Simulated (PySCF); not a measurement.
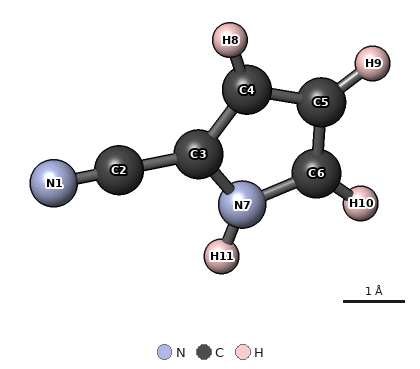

**Figure 1.** The input geometry of run A (ball-and-stick view, seen at a tilt; atoms are numbered from 1 in the order of the input).

**What a change does: geometry relaxation on C5H4N2**

System: C5H4N2 (pyrrole-2-carbonitrile), SMILES N#Cc1ccc[nH]1.
Method of run A: B3LYP/pcSseg-1 tight geometry optimisation and Hessian, gas phase (PySCF 2.14.0).

Text and figures count atoms from 1; the logs count them from 0 in places.

## The input, run A
```
{"job": {"xc": "B3LYP", "basis": "pcSseg-1", "grid": 2, "temperatures": [300, 700], "kind": "geom"}, "charge": 0, "multiplicity": 1}
N      3.344982     0.053885    -0.053867
C      2.196358     0.061451    -0.036806
C      0.799463     0.072957    -0.015647
C     -0.070461     1.145676     0.079759
C     -1.369128     0.621911     0.058667
C     -1.261260    -0.743551    -0.048513
N      0.048976    -1.069247    -0.092925
H      0.211647     2.176811     0.154942
H     -2.280111     1.183212     0.115812
H     -2.026340    -1.493269    -0.095205
H      0.427572    -1.999155    -0.170071
```

The first line tells a small driver script what to run in PySCF; the rest is the geometry in Å.

Command:
```bash
OMP_NUM_THREADS=1 python <driver script> task.json out
```

Hardware: 1 CPU thread, shared host.

## Output (run A)
```
step   0  E = -8228.4441446 eV  max force = 1.17787
step   1  E = -8228.4758756 eV  max force = 0.10957
step   2  E = -8228.4763096 eV  max force = 0.02648
step   3  E = -8228.4763486 eV  max force = 0.00248
step   4  E = -8228.4763490 eV  max force = 0.00098
step   5  E = -8228.4763490 eV  max force = 0.00098
step   6  E = -8228.4763490 eV  max force = 0.00018
harmonic wavenumbers (cm-1): 166.9 177.4 492.8 529.3 564.2 575.6 627.2 670.7 743.9 837.8 898.7 906.4 971.9 1053.7 1112.5 1139.7 1275.4 1278.6 1438.8 1448.4 1476.6 1586.9 2323.5 3237.2 3250.9 3260.6 3632.6
```

For run B the input was changed thus:
```diff
-"grid": 2
+"grid": 3
+"conv": 1e-09
```

Predict how the results change.

## Output (run B)
```
step   0  E = -8228.4441457 eV  max force = 1.17801
step   1  E = -8228.4758774 eV  max force = 0.10946
step   2  E = -8228.4763113 eV  max force = 0.02644
step   3  E = -8228.4763504 eV  max force = 0.00248
step   4  E = -8228.4763507 eV  max force = 0.00098
step   5  E = -8228.4763507 eV  max force = 0.00098
step   6  E = -8228.4763508 eV  max force = 0.00017
harmonic wavenumbers (cm-1): 166.9 177.5 492.9 529.3 564.2 575.6 627.2 670.7 743.9 837.8 898.8 906.5 971.9 1053.7 1112.5 1139.7 1275.4 1278.5 1438.8 1448.4 1476.5 1586.7 2323.4 3237.2 3250.9 3260.4 3632.6
```

## The two runs side by side

| quantity | run A | run B |
| --- | --- | --- |
| outcome | converged | converged |
| basis functions | 139 | 139 |
| wall time (shared host) | 13 min | 15 min |

Hardware used for the timed runs behind this: one thread of Arm Neoverse V1. The machines were shared with other jobs.
